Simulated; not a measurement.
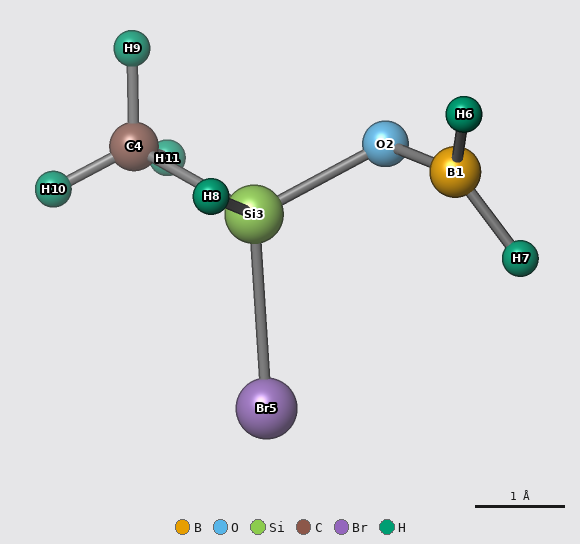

Starting structure of CH6BBrOSi (coarse preliminary run). A ball-and-stick model, seen at a tilt.

The start comes from a force field.

The calculation used RKS PBE-D4/def2-SVP.

Input
```yaml
crystal:
  periodic: [false, false, false]
  atoms:
    - {symbol: B, position_ang: [-0.979600, 1.693700, 1.074800]}
    - {symbol: O, position_ang: [-0.999300, 0.291700, 0.834200]}
    - {symbol: Si, position_ang: [0.193700, 0.034000, -0.362700]}
    - {symbol: C, position_ang: [0.740700, -1.770200, -0.379100]}
    - {symbol: Br, position_ang: [-0.531000, 0.621200, -2.408100]}
    - {symbol: H, position_ang: [-0.366200, 2.234500, 1.914900]}
    - {symbol: H, position_ang: [-1.732400, 2.423500, 0.437400]}
    - {symbol: H, position_ang: [1.482100, 0.815500, -0.035300]}
    - {symbol: H, position_ang: [1.049600, -2.066500, 0.664300]}
    - {symbol: H, position_ang: [1.453300, -1.958100, -1.115800]}
    - {symbol: H, position_ang: [-0.245500, -2.376200, -0.604000]}
basis:
  gaussian: {orbitals: def2-SVP}
hamiltonian: {xc: pbe, dispersion: d4}
relax: {f_tol: 0.03, max_steps: 200}
```

Command:
```bash
dft run in.yaml --threads 4 --pin off --events-out ev --progress --plain --max-ram 10444MiB
```

**Predict the outcome.**

H6 moves most after the best rigid fit: 1.08 Å. By element the largest moves are H 1.08 Å, O 1.04 Å, Si 0.46 Å, C 0.18 Å, B 0.17 Å, Br 0.11 Å. Some distances before and after: B1–Si3 2.490 → 2.856 Å, C4–H11 1.179 → 1.108 Å, C4–H10 1.042 → 1.108 Å, B1–O2 1.423 → 1.358 Å. Bond angles that change, for instance: B1–O2–Si3 104.9° → 138.8°, C4–Si3–H8 104.1° → 113.8°, O2–B1–H6 125.7° → 117.0°. Among other motions, groups turn about B1–O2 by about 90°, O2–Si3 by about 75°. Over 13 geometry steps the energy falls by 21.2 kcal/mol. Largest force component: 4.1 eV/Å at the start, 0.027 eV/Å at the end. The run took 18 s on 4 threads of Intel Xeon Platinum 8488C, with other jobs on the host.

The structure at the end:

```xyz
11

B    -1.1264    1.6501    1.1565
O    -0.1031    0.8102    0.8540
Si    0.6162    0.1228   -0.5132
C     0.5782   -1.7314   -0.3109
Br   -0.4819    0.7148   -2.3776
H    -1.3052    1.9016    2.3361
H    -1.8252    2.1196    0.2723
H     1.9965    0.6937   -0.5919
H     1.0736   -2.0176    0.6392
H     1.1090   -2.2204   -1.1518
H    -0.4664   -2.1004   -0.2921
```

The end point in the same view:

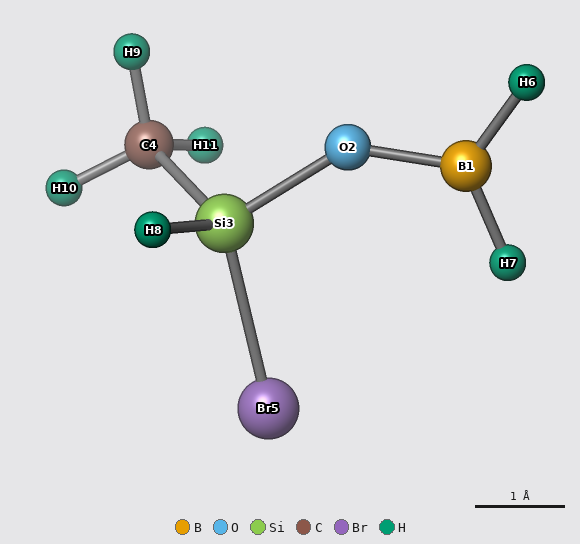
